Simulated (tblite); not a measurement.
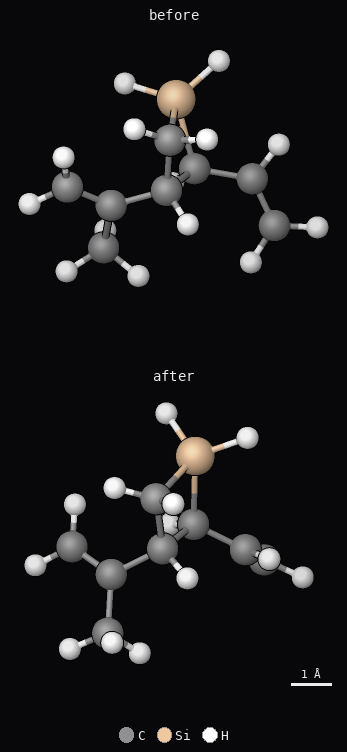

The structure of C₈H₁₄Si before (top) and after (bottom) a relaxation, at one scale.

A ball-and-stick model, seen from a free direction.

Method: GFN2-xTB geometry optimisation, gas phase in tblite. 

Q: What changed between the two?

A: The largest move after the best rigid fit is that of an H atom, 2.61 Å. Largest moves by element: H 2.61 Å, C 1.34 Å, Si 0.68 Å. Among the contacts that change: C–Si 1.870 → 1.928 Å, C–C 1.494 → 1.551 Å, C–H 1.130 → 1.090 Å, C–C 1.471 → 1.501 Å. Bond angles that change, for instance: C–C–C 128.7° → 121.9°, C–C–C 115.4° → 122.2°, H–Si–H 117.6° → 111.2°. Among other motions, torsion angles change about C–C by about 70°, C–C by about 60°, C–C by about 30°. Over 207 geometry steps the energy falls by 17.3 kcal/mol.

Time and hardware: the GFN2-xTB geometry optimisation behind this (23 atoms in its input) needed 6.1 s of wall time on one thread of Intel Xeon at 2.5 GHz, with a peak memory of 0.18 GiB. The host was shared, so the time is rough.
